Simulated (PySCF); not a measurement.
# C4H4F3N3O: what the fields show

Input file:

```
{"job": {"kind": "nmr", "xc": "PBE0", "basis": "pcSseg-1", "pop": false}, "charge": 0, "multiplicity": 1}
C      2.617081     0.299856     0.021861
C      1.266812    -0.313163     0.042799
N      1.076764    -1.640234     0.043441
N     -0.351081    -1.815570     0.034733
C     -0.803688    -0.561610     0.029991
O     -2.132164    -0.359930    -0.005427
C     -2.633509     0.910850     0.027185
F     -2.296337     1.546203     1.134857
F     -3.944727     0.791670    -0.017228
F     -2.232960     1.623709    -1.012303
N      0.121714     0.378570     0.104156
H      3.388565    -0.479514     0.015007
H      2.756418     0.938707     0.906100
H      2.734138     0.939009    -0.865729
H      0.434413    -2.225815    -0.825851
```

Launched as:

```sh
OMP_NUM_THREADS=1 python ens_run.py task.json out
```

Geometry: PBE0-D3(BJ)/def2-SVP.

Method: PBE0/pcSseg-1, SCF density, gas phase, non-relativistic (PySCF).

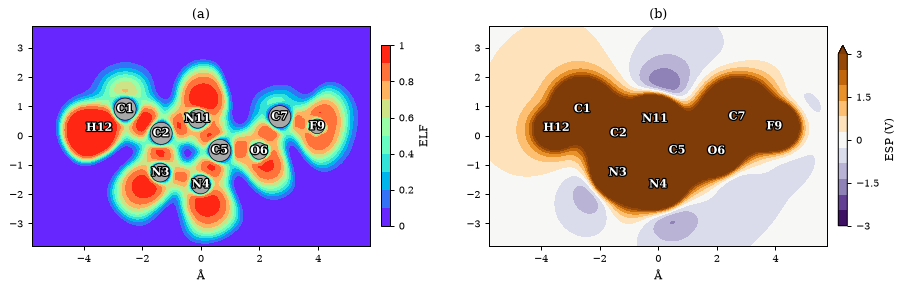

Figure 1. (a) electron localisation function; (b) molecular electrostatic potential on the plane of atoms C1, C2 and N3. Grey discs cover the atomic cores in the ELF map.

Question: Read the bonding off the picture.

Answer: Atoms in the plane: C, N, O, F and H.
C–F (1.32 Å): the ELF peaks at about 0.85 between the atoms, as expected for a shared but strongly polarised pair.
C–N (1.32 Å): the ELF peaks at about 0.90 between the atoms, as expected for localised, covalent bonding.
C–O (1.34 Å): the ELF peaks at about 0.90 between the atoms; a polar covalent bond.
N–N (1.44 Å): the ELF peaks at about 0.85 between the atoms, as expected for localised, covalent bonding.
C–C (1.48 Å): the ELF peaks at about 0.95 between the atoms; localised, covalent bonding.
The ELF also peaks beside N4, N3, O6, F9 and N11, away from the bonds: lone-pair regions.
In this plane, outside the dense part of the molecule, the potential is most negative (−1.9 V) near N11.

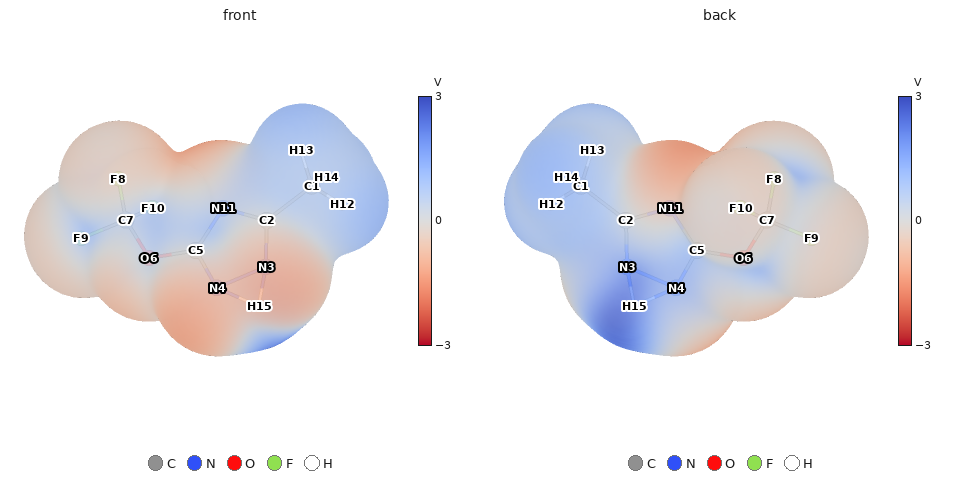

Figure 2. The molecular electrostatic potential painted on the density surface at 0.002 e/bohr³, seen from the front and from behind; the colour scale runs from red (negative) to blue (positive).

Question: Where is the surface potential most negative and most positive?

Answer: The most negative region (about −1.3 V) lies over N11, the most positive (about +2.3 V) over H15. N11 is a likely acceptor of a hydrogen bond.

Question: What dipole moment does the calculation give?

Answer: Its dipole moment is 2.68 D.

Run time: the PBE0/pcSseg-1 NMR shielding run behind this (15 atoms in its input) took 40 s of wall time on one thread of Arm Neoverse V1, with a peak memory of 0.94 GiB. The host was shared, so the time is rough.
